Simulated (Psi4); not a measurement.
# Excited-state calculation of CF3 (charge +1)

- system: CF3, charge +1, SMILES F[C+](F)F
- method: TDDFT (B3LYP)/6-311+G**, RKS (Psi4 1.11)

The geometry comes from this level: PBE0-D4/def2-TZVP.

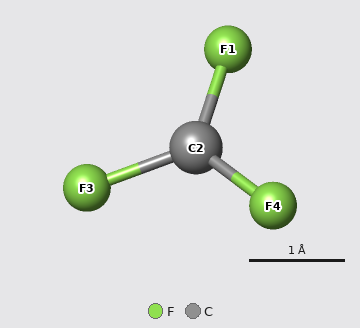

Figure 1. The structure as given in the input (ball-and-stick view, seen at a tilt; atoms are numbered from 1 in the order of the input). Bond lengths as drawn: C–F 1.23 Å.

Input file (run.py):
```python
import psi4

psi4.set_memory('1600 MB')
psi4.set_num_threads(1)
psi4.core.set_output_file('cf3.out', False)

m = psi4.geometry("""
1 1
F      1.32016267    -0.21656261     1.89993065
C      0.00000000     0.00000000     0.00000000
F     -1.15178807    -1.83945941    -0.83034566
F     -0.16818563     2.05602202    -1.06958499
units au
symmetry c1
""")

psi4.set_options({
    'basis': '6-311+G**',
    'puream': True,
    'scf_type': 'pk',
    'dft_radial_points': 99,
    'dft_spherical_points': 590,
    'save_jk': True,
})

from psi4.driver.procrouting.response.scf_response import tdscf_excitations
result, w = psi4.energy("b3lyp", return_wfn=True)
states = tdscf_excitations(w, states=3, tda=False)
for k, s in enumerate(states, 1):
    print(f"root {k}: {s['EXCITATION ENERGY'] * 27.211386:.4f} eV  f = {s['OSCILLATOR STRENGTH (LEN)']:.4f}  {s['SYMMETRY']}")
print(f'b3lyp energy: {result:.10f} Eh')
```

Hardware: 1 thread of Intel Xeon @ 2.50GHz (Skylake/Cascade Lake), 16 GiB of memory available, shared host.

Run as:
```bash
python run.py
```

The program's output:
```
=> Loading Basis Set <=

    Name: 6-311+G**
    Role: ORBITAL
    Keyword: BASIS

         ---------------------------------------------------------
                                   SCF
                              RKS Reference
                        1 Threads,   1525 MiB Core
         ---------------------------------------------------------

  ==> Geometry <==

    Molecular point group: c1
    Full point group: C1

    Geometry (in Bohr), charge = 1, multiplicity = 1:

       Center              X                  Y                   Z               Mass
    ------------   -----------------  -----------------  -----------------  -----------------
         F            1.320110635543    -0.216562610000     1.899930650000    18.998403162730
         C           -0.000052034457     0.000000000000     0.000000000000    12.000000000000
         F           -1.151840104457    -1.839459410000    -0.830345660000    18.998403162730
         F           -0.168237664457     2.056022020000    -1.069584990000    18.998403162730

  Running in c1 symmetry.

  Rotational constants: A =      0.39125  B =      0.39120  C =      0.19561 [cm^-1]
  Rotational constants: A =  11729.33358  B =  11727.96028  C =   5864.32345 [MHz]
  Nuclear repulsion =  130.092792062565593

  Charge       = 1
  Multiplicity = 1
  Electrons    = 32
  Nalpha       = 16
  Nbeta        = 16

  ==> Algorithm <==

  SCF Algorithm Type is PK.
  DIIS enabled.
  MOM disabled.
  Fractional occupation disabled.
  Guess Type is SAD.
  Energy threshold   = 1.00e-06
  Density threshold  = 1.00e-06
  Integral threshold = 1.00e-12

  ==> Primary Basis <==

  Basis Set: 6-311+G**
    Blend: 6-311+G**
    Number of shells: 40
    Number of basis functions: 88
    Number of Cartesian functions: 92
    Spherical Harmonics?: true
    Max angular momentum: 2

  ==> DFT Potential <==

   => LibXC <=

    Version 7.1.2

   => Composite Functional: B3LYP <=

    B3LYP Hyb-GGA Exchange-Correlation Functional

    Deriv               =              1
    GGA                 =           TRUE
    Meta                =          FALSE

    Exchange Hybrid     =           TRUE
    MP2 Hybrid          =          FALSE

   => Exchange Functionals <=

    0.0800   Slater exchange
    0.7200         Becke 88

   => Exact (HF) Exchange <=

    0.2000               HF

   => Correlation Functionals <=

    0.1900   Vosko, Wilk & Nusair (VWN5_RPA)
    0.8100   Lee, Yang & Parr

   => LibXC Density Thresholds  <==

    XC_HYB_GGA_XC_B3LYP:  1.00E-15

   => Molecular Quadrature <=

    Radial Scheme          =       TREUTLER
    Pruning Scheme         =           NONE
    Nuclear Scheme         =       TREUTLER

    Blocking Scheme        =         OCTREE
    BS radius alpha        =              1
    Pruning alpha          =              1
    Radial Points          =             99
    Spherical Points       =            590
    Total Points           =         228422
    Total Blocks           =           1720
    Max Points             =            256
    Max Functions          =             88
    Weights Tolerance      =       1.00E-15

  ==> Integral Setup <==

  Using in-core PK algorithm.
   Calculation information:
      Number of atoms:                   4
      Number of AO shells:              40
      Number of primitives:             76
      Number of atomic orbitals:        92
      Number of basis functions:        88

      Integral cutoff                 1.00e-12
      Number of threads:                 1

  Performing in-core PK
  Using 15338972 doubles for integral storage.
  We computed 312444 shell quartets total.
  Whereas there are 336610 unique shell quartets.

  ==> DiskJK: Disk-Based J/K Matrices <==

    J tasked:                  Yes
    K tasked:                  Yes
    wK tasked:                  No
    Memory [MiB]:              651
    Schwarz Cutoff:          1E-12

  Cached 100.0% of DFT collocation blocks in 0.482 [GiB].

  Minimum eigenvalue in the overlap matrix is 2.3093280869E-03.
  Reciprocal condition number of the overlap matrix is 3.4516949430E-04.
    Using symmetric orthogonalization.

  ==> Pre-Iterations <==

  SCF Guess: Superposition of Atomic Densities via on-the-fly atomic UHF (no occupation information).

   -------------------------
    Irrep   Nso     Nmo
   -------------------------
     A         88      88
   -------------------------
    Total      88      88
   -------------------------

  ==> Iterations <==

                        Total Energy        Delta E     RMS |[F,P]|

   @RKS iter SAD:  -337.78870834380331   -3.37789e+02   0.00000e+00
   @RKS iter   1:  -337.26634425261301    5.22364e-01   5.19249e-03 DIIS/ADIIS
   @RKS iter   2:  -337.17098885250039    9.53554e-02   8.38382e-03 DIIS/ADIIS
   @RKS iter   3:  -337.32748130574578   -1.56492e-01   1.17460e-04 DIIS/ADIIS
   @RKS iter   4:  -337.32750535390630   -2.40482e-05   5.47281e-05 DIIS
   @RKS iter   5:  -337.32751134527081   -5.99136e-06   7.68717e-06 DIIS
   @RKS iter   6:  -337.32751151687796   -1.71607e-07   8.95094e-07 DIIS
  Energy and wave function converged.

  ==> Post-Iterations <==

   Electrons on quadrature grid:
      Ntotal   =   31.9999999531 ; deviation = -4.692e-08

    Orbital Energies [Eh]
    ---------------------

    Doubly Occupied:

       1A    -25.116083     2A    -25.116076     3A    -25.116059
       4A    -10.852269     5A     -1.752987     6A     -1.662110
       7A     -1.662105     8A     -1.065534     9A     -1.001326
      10A     -1.001321    11A     -0.963752    12A     -0.847039
      13A     -0.847031    14A     -0.830944    15A     -0.830941
      16A     -0.791459

    Virtual:

      17A     -0.404112    18A     -0.261048    19A     -0.131784
      20A     -0.128422    21A     -0.128418    22A     -0.104907
      23A     -0.030717    24A     -0.030708    25A      0.012030
      26A      0.016244    27A      0.016247    28A      0.026747
      29A      0.026767    30A      0.078018    31A      0.095453
      32A      0.112430    33A      0.127746    34A      0.127747
      35A      0.153745    36A      0.153753    37A      0.288481
      38A      0.444953    39A      0.444960    40A      0.470869
      41A      0.856214    42A      0.856227    43A      0.888876
      44A      1.037104    45A      1.037110    46A      1.048966
      47A      1.048976    48A      1.055659    49A      1.080268
      50A      1.080291    51A      1.099134    52A      1.330495
      53A      1.417767    54A      1.417787    55A      1.529523
      56A      1.529570    57A      1.533843    58A      2.198806
      59A      2.795876    60A      2.795896    61A      3.313885
      62A      3.353955    63A      3.353956    64A      3.356283
      65A      3.370917    66A      3.370924    67A      3.419647
      68A      3.631560    69A      3.762190    70A      3.762217
      71A      3.995726    72A      3.995824    73A      4.048221
      74A      4.554960    75A      4.554985    76A      5.855735
      77A      5.855742    78A      5.896818    79A      5.946806
      80A      5.971075    81A      5.971094    82A      5.988097
      83A      6.607392    84A      6.607440    85A     23.275303
      86A     66.304699    87A     66.352046    88A     66.352061

    Final Occupation by Irrep:
              A
    DOCC [    16 ]
    NA   [    16 ]
    NB   [    16 ]

  @RKS Final Energy:  -337.32751151687796

   => Energetics <=

    Nuclear Repulsion Energy =            130.0927920625655929
    One-Electron Energy =                -714.7826965264813452
    Two-Electron Energy =                 276.8405405810005959
    DFT Exchange-Correlation Energy =     -29.4781476339627311
    Empirical Dispersion Energy =           0.0000000000000000
    VV10 Nonlocal Energy =                  0.0000000000000000
    Total Energy =                       -337.3275115168779621

Computation Completed

Properties will be evaluated at   0.000000,   0.000000,   0.000000 [a0]

Properties computed using the SCF density matrix

 Multipole Moments:

 ------------------------------------------------------------------------------------
     Multipole            Electronic (a.u.)      Nuclear  (a.u.)        Total (a.u.)
 ------------------------------------------------------------------------------------

 L = 1.  Multiply by 2.5417464519 to convert [e a0] to [Debye]
 Dipole X            :         -0.0000224           -0.0000164           -0.0000388
 Dipole Y            :          0.0000272            0.0000000            0.0000272
 Dipole Z            :          0.0000070            0.0000000            0.0000070
 Magnitude           :                                                    0.0000479

 ------------------------------------------------------------------------------------

	total time  =          6 seconds =       0.10 minutes

******************************************************************************************
**********                               WARNING                                **********
**********       The names of excited state variables changed between 1.5       **********
**********     and 1.6. For a quick solution, remove the symmetry specifier     **********
**********   from the variable name. For full details, see 'Notes on Psivars'   **********
**********                        in the documentation.                         **********
******************************************************************************************

         ---------------------------------------------------------
                         TDSCF excitation energies
         ---------------------------------------------------------

  ==> Options <==

     Residual threshold  : 1.0000e-04
     Initial guess       : denominators
     Reference           : RHF
     Solver type         : RPA (Hamiltonian)

  ==> Requested Excitations <==

      3 singlet states with A symmetry

  ==> Seeking the lowest 3 singlet states with A symmetry

                        Generalized Hamiltonian Solver

  ==> Options <==

    Max number of iterations        = 60
    Eigenvector tolerance           = 1.0000e-04
    Max number of expansion vectors = 600

  => Iterations <=
                              Max[D[value]]     Max[|R|]   # vectors
  HamiltonianSolver iter   1:   3.67466e-01  9.09074e-02     12
  HamiltonianSolver iter   2:   9.54991e-04  2.34512e-02     18
  HamiltonianSolver iter   3:   3.73266e-05  7.52777e-03     24
  HamiltonianSolver iter   4:   4.84699e-06  1.77288e-03     30
  HamiltonianSolver iter   5:   2.50777e-07  5.82829e-04     36
  HamiltonianSolver iter   6:   2.26077e-08  1.49829e-04     42
  HamiltonianSolver iter   7:   1.36612e-09  8.60483e-05     44      Converged

******************************************************************************************
**********                               WARNING                                **********
**********  Length-gauge rotatory strengths are **NOT** gauge-origin invariant  **********
******************************************************************************************

                                    Excitation Energy         Total Energy        Oscillator Strength             Rotatory Strength
     #   Sym: GS->ES (Trans)        au              eV              au          au (length)    au (velocity)    au (length)    au (velocity)
    ---- -------------------- --------------- --------------- --------------- --------------- --------------- --------------- ---------------
     1        A->A (1 A)       0.31226         8.49698        -337.01525       0.0000          0.0000         -0.0000         -0.0000
     2        A->A (1 A)       0.36646         9.97191        -336.96105       0.0000          0.0000          0.0000         -0.0000
     3        A->A (1 A)       0.36647         9.97211        -336.96104       0.0000          0.0000          0.0000         -0.0000

Contributing excitations and de-excitations
Only contributions with abs(coeff) > 1.00e-01 will be printed:

Excited State    1 (1 A):   0.31226 au   145.92 nm f = 0.0000
  Sums of squares: Xssq =  1.000183e+00; Yssq =  1.833920e-04; Xssq - Yssq =  1.000000e+00
     16a  ->  17a    -0.999823 (99.965%)

Excited State    2 (1 A):   0.36646 au   124.33 nm f = 0.0000
  Sums of squares: Xssq =  1.000204e+00; Yssq =  2.038993e-04; Xssq - Yssq =  1.000000e+00
     13a  ->  17a     0.999676 (99.935%)

Excited State    3 (1 A):   0.36647 au   124.33 nm f = 0.0000
  Sums of squares: Xssq =  1.000204e+00; Yssq =  2.039133e-04; Xssq - Yssq =  1.000000e+00
     12a  ->  17a    -0.999676 (99.935%)

******************************************************************************************
**********                               WARNING                                **********
**********       The names of excited state variables changed between 1.5       **********
**********     and 1.6. For a quick solution, remove the symmetry specifier     **********
**********   from the variable name. For full details, see 'Notes on Psivars'   **********
**********                        in the documentation.                         **********
******************************************************************************************
```

Standard output:
```
root 1: 8.4970 eV  f = 0.0000  A
root 2: 9.9719 eV  f = 0.0000  A
root 3: 9.9721 eV  f = 0.0000  A
b3lyp energy: -337.3275115169 Eh
```

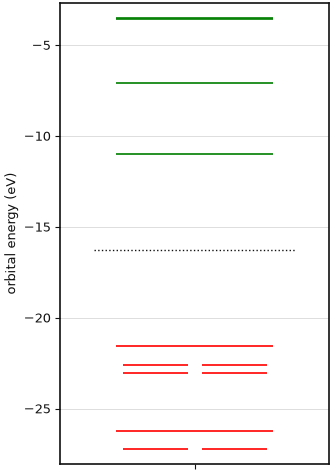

Figure 2. Orbital energies near the frontier; the dotted line parts filled from empty levels, and levels within 0.02 eV of each other stand side by side. Highest filled −21.54 eV, lowest empty −11.00 eV, 10.54 eV apart.

Key numbers:

```json
{"quantity": "outcome", "value": "converged"}
{"quantity": "total energy", "value": "−337.327512 hartree"}
{"quantity": "basis functions", "value": "88"}
{"quantity": "HOMO", "value": "−21.54 eV"}
{"quantity": "LUMO", "value": "−11.00 eV"}
{"quantity": "lowest excitation", "value": "8.50 eV"}
{"quantity": "wall time", "value": "32 s"}
{"quantity": "peak memory", "value": "0.83 GiB"}
```
